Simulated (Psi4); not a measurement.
Excited-state calculation of P₂

P₂ (diphosphorus), SMILES P#P, computed with CIS/cc-pwCVDZ, RHF (Psi4 1.11).

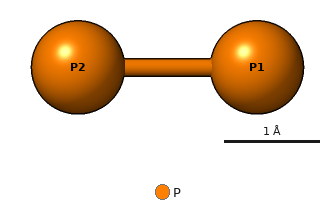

**Figure 1.** The input geometry (ball-and-stick view, seen at a tilt; atoms are numbered from 1 in the order of the input).

Input file (calc.py):
```python
import psi4

psi4.set_memory(1600000000)
psi4.set_num_threads(1)
psi4.core.set_output_file('run.log', False)

with open('p2.xyz') as f:
    atoms = ''.join(f.readlines()[2:])
geom = psi4.geometry('0 1\n' + atoms + 'symmetry c1')

psi4.set_options({
    'basis': 'cc-pwCVDZ',
    'reference': 'rhf',
    'scf_type': 'df',
    'tdscf_states': 3,
    'tdscf_tda': True,
})

result, w = psi4.energy("td-scf", return_wfn=True)
print('E =', round(result, 9))
```

File p2.xyz:
```
2
P2
P      0.000000     0.000000     0.000000
P      0.000000     0.000000     1.893400
```

Machine: 1 thread of Intel Xeon @ 2.50GHz (Skylake/Cascade Lake), 192 GiB of memory available, shared host.

Run as:
```bash
python calc.py
```

The program's output:
```
=> Loading Basis Set <=

    Name: CC-PWCVDZ
    Role: ORBITAL
    Keyword: BASIS

         ---------------------------------------------------------
                                   SCF
                              RHF Reference
                        1 Threads,   1525 MiB Core
         ---------------------------------------------------------

  ==> Geometry <==

    Molecular point group: c1
    Full point group: D_inf_h

    Geometry (in Angstrom), charge = 0, multiplicity = 1:

       Center              X                  Y                   Z               Mass
    ------------   -----------------  -----------------  -----------------  -----------------
         P            0.000000000000     0.000000000000    -0.946700000000    30.973761998420
         P            0.000000000000     0.000000000000     0.946700000000    30.973761998420

  Running in c1 symmetry.

  Rotational constants: A = ************  B =      0.30363  C =      0.30363 [cm^-1]
  Rotational constants: A = ************  B =   9102.66359  C =   9102.66359 [MHz]
  Nuclear repulsion =   62.884162036944126

  Charge       = 0
  Multiplicity = 1
  Electrons    = 30
  Nalpha       = 15
  Nbeta        = 15

  ==> Algorithm <==

  SCF Algorithm Type is DF.
  DIIS enabled.
  MOM disabled.
  Fractional occupation disabled.
  Guess Type is SAD.
  Energy threshold   = 1.00e-06
  Density threshold  = 1.00e-06
  Integral threshold = 1.00e-12

  ==> Primary Basis <==

  Basis Set: CC-PWCVDZ
    Blend: CC-PWCVDZ
    Number of shells: 22
    Number of basis functions: 54
    Number of Cartesian functions: 58
    Spherical Harmonics?: true
    Max angular momentum: 2

   => Loading Basis Set <=

    Name: (CC-PWCVDZ AUX)
    Role: JKFIT
    Keyword: DF_BASIS_SCF

  ==> Integral Setup <==

  DFHelper Memory: AOs need 0.006 GiB; user supplied 1.118 GiB.
  SCF_SUBTYPE=INCORE selected. In-core MEM_DF algorithm will be used.
  Using in-core AOs.

  ==> MemDFJK: Density-Fitted J/K Matrices <==

    J tasked:                   Yes
    K tasked:                   Yes
    wK tasked:                   No
    Memory [MiB]:              1144
    Algorithm:                 Core
    Schwarz Cutoff:           1E-12
    Mask sparsity (%):       0.0686
    Fitting Condition:        1E-10

   => Auxiliary Basis Set <=

  Basis Set: (CC-PWCVDZ AUX)
    Blend: CC-PVDZ-JKFIT
    Number of shells: 72
    Number of basis functions: 224
    Number of Cartesian functions: 260
    Spherical Harmonics?: true
    Max angular momentum: 3

  Minimum eigenvalue in the overlap matrix is 1.1067064499E-02.
  Reciprocal condition number of the overlap matrix is 3.5934622547E-03.
    Using symmetric orthogonalization.

  ==> Pre-Iterations <==

  SCF Guess: Superposition of Atomic Densities via on-the-fly atomic UHF (no occupation information).

   -------------------------
    Irrep   Nso     Nmo
   -------------------------
     A         54      54
   -------------------------
    Total      54      54
   -------------------------

  ==> Iterations <==

                           Total Energy        Delta E     RMS |[F,P]|

   @DF-RHF iter SAD:  -680.84570368089192   -6.80846e+02   0.00000e+00
   @DF-RHF iter   1:  -681.46294658505610   -6.17243e-01   4.19719e-03 DIIS/ADIIS
   @DF-RHF iter   2:  -681.47039673932909   -7.45015e-03   1.01124e-03 DIIS/ADIIS
   @DF-RHF iter   3:  -681.47088876822249   -4.92029e-04   1.30857e-04 DIIS/ADIIS
   @DF-RHF iter   4:  -681.47094006314728   -5.12949e-05   3.14414e-05 DIIS
   @DF-RHF iter   5:  -681.47094104076973   -9.77622e-07   5.94890e-06 DIIS
   @DF-RHF iter   6:  -681.47094112779621   -8.70265e-08   5.70009e-07 DIIS
  Energy and wave function converged.

  ==> Post-Iterations <==

    Orbital Energies [Eh]
    ---------------------

    Doubly Occupied:

       1A    -79.973508     2A    -79.973503     3A     -7.515761
       4A     -7.515092     5A     -5.408634     6A     -5.406550
       7A     -5.406550     8A     -5.406302     9A     -5.406291
      10A     -5.406291    11A     -0.901435    12A     -0.604351
      13A     -0.405018    14A     -0.368431    15A     -0.368431

    Virtual:

      16A      0.030130    17A      0.030130    18A      0.218214
      19A      0.378272    20A      0.476617    21A      0.476617
      22A      0.523139    23A      0.573480    24A      0.573480
      25A      0.577722    26A      0.628498    27A      0.628498
      28A      0.651945    29A      0.651945    30A      0.729058
      31A      0.729058    32A      0.791372    33A      0.932116
      34A      0.977402    35A      0.977402    36A      1.378549
      37A      4.592456    38A      4.592456    39A      4.607370
      40A      4.607370    41A      4.645437    42A      4.645437
      43A      4.757538    44A      4.757538    45A      4.776697
      46A      4.809693    47A      5.951657    48A      5.951657
      49A      5.956350    50A      6.058451    51A      6.058451
      52A      6.568586    53A     12.663400    54A     13.205886

    Final Occupation by Irrep:
              A
    DOCC [    15 ]
    NA   [    15 ]
    NB   [    15 ]

  @DF-RHF Final Energy:  -681.47094112779621

   => Energetics <=

    Nuclear Repulsion Energy =             62.8841620369441259
    One-Electron Energy =               -1068.5778615586548312
    Two-Electron Energy =                 324.2227583939145461
    Total Energy =                       -681.4709411277962090

Computation Completed

Properties will be evaluated at   0.000000,   0.000000,   0.000000 [a0]

Properties computed using the SCF density matrix

 Multipole Moments:

 ------------------------------------------------------------------------------------
     Multipole            Electronic (a.u.)      Nuclear  (a.u.)        Total (a.u.)
 ------------------------------------------------------------------------------------

 L = 1.  Multiply by 2.5417464519 to convert [e a0] to [Debye]
 Dipole X            :         -0.0000000            0.0000000           -0.0000000
 Dipole Y            :         -0.0000000            0.0000000           -0.0000000
 Dipole Z            :          0.0000000            0.0000000            0.0000000
 Magnitude           :                                                    0.0000000

 ------------------------------------------------------------------------------------

	total time  =          1 seconds =       0.02 minutes

******************************************************************************************
**********                               WARNING                                **********
**********       The names of excited state variables changed between 1.5       **********
**********     and 1.6. For a quick solution, remove the symmetry specifier     **********
**********   from the variable name. For full details, see 'Notes on Psivars'   **********
**********                        in the documentation.                         **********
******************************************************************************************

         ---------------------------------------------------------
                         TDSCF excitation energies
         ---------------------------------------------------------

  ==> Options <==

     Residual threshold  : 1.0000e-04
     Initial guess       : denominators
     Reference           : RHF
     Solver type         : TDA (Davidson)

  ==> Requested Excitations <==

      3 singlet states with A symmetry

  ==> Seeking the lowest 3 singlet states with A symmetry

                         Generalized Davidson Solver

  ==> Options <==

    Max number of iterations        = 60
    Eigenvector tolerance           = 1.0000e-04
    Max number of expansion vectors = 600

  => Iterations <=
                           Max[D[value]]     Max[|R|]   # vectors
  DavidsonSolver iter   1:   1.36591e-01  6.11690e-02     12
  DavidsonSolver iter   2:   4.87393e-03  5.87710e-03     15
  DavidsonSolver iter   3:   1.01926e-05  4.52587e-04     18
  DavidsonSolver iter   4:   6.46102e-08  4.61923e-05     21      Converged

******************************************************************************************
**********                               WARNING                                **********
**********  Length-gauge rotatory strengths are **NOT** gauge-origin invariant  **********
******************************************************************************************

                                    Excitation Energy         Total Energy        Oscillator Strength             Rotatory Strength
     #   Sym: GS->ES (Trans)        au              eV              au          au (length)    au (velocity)    au (length)    au (velocity)
    ---- -------------------- --------------- --------------- --------------- --------------- --------------- --------------- ---------------
     1        A->A (1 A)       0.12024         3.27181        -681.35070       0.0000          0.0000         -0.0000         -0.0000
     2        A->A (1 A)       0.13225         3.59878        -681.33869       0.0000          0.0000         -0.0000         -0.0000
     3        A->A (1 A)       0.13225         3.59878        -681.33869       0.0000          0.0000         -0.0000         -0.0000

Contributing excitations
Only contributions with abs(coeff) > 1.00e-01 will be printed:

Excited State    1 (1 A):   0.12024 au   378.95 nm f = 0.0000
  Sums of squares: Xssq =  1.000000e+00
     14a  ->  16a     0.704399 (49.618%)
     15a  ->  17a     0.704399 (49.618%)

Excited State    2 (1 A):   0.13225 au   344.52 nm f = 0.0000
  Sums of squares: Xssq =  1.000000e+00
     14a  ->  17a    -0.704259 (49.598%)
     15a  ->  16a    -0.704259 (49.598%)

Excited State    3 (1 A):   0.13225 au   344.52 nm f = 0.0000
  Sums of squares: Xssq =  1.000000e+00
     14a  ->  16a     0.704259 (49.598%)
     15a  ->  17a    -0.704259 (49.598%)

******************************************************************************************
**********                               WARNING                                **********
**********       The names of excited state variables changed between 1.5       **********
**********     and 1.6. For a quick solution, remove the symmetry specifier     **********
**********   from the variable name. For full details, see 'Notes on Psivars'   **********
**********                        in the documentation.                         **********
******************************************************************************************
```

Standard output:
```
E = -681.470941128
```

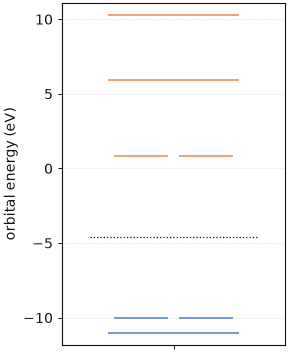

**Figure 2.** Orbital energies near the frontier (SCF reference); the dotted line parts filled from empty levels, and levels within 0.02 eV of each other stand side by side. Highest filled −10.03 eV, lowest empty 0.82 eV, 10.85 eV apart.

Results in brief:

```csv
quantity,value
outcome,converged
total energy,−681.470941 hartree
basis functions,54
HOMO of the SCF reference,−10.03 eV
LUMO of the SCF reference,0.82 eV
lowest excitation,3.27 eV
wall time,3.9 s
peak memory,0.26 GiB
```
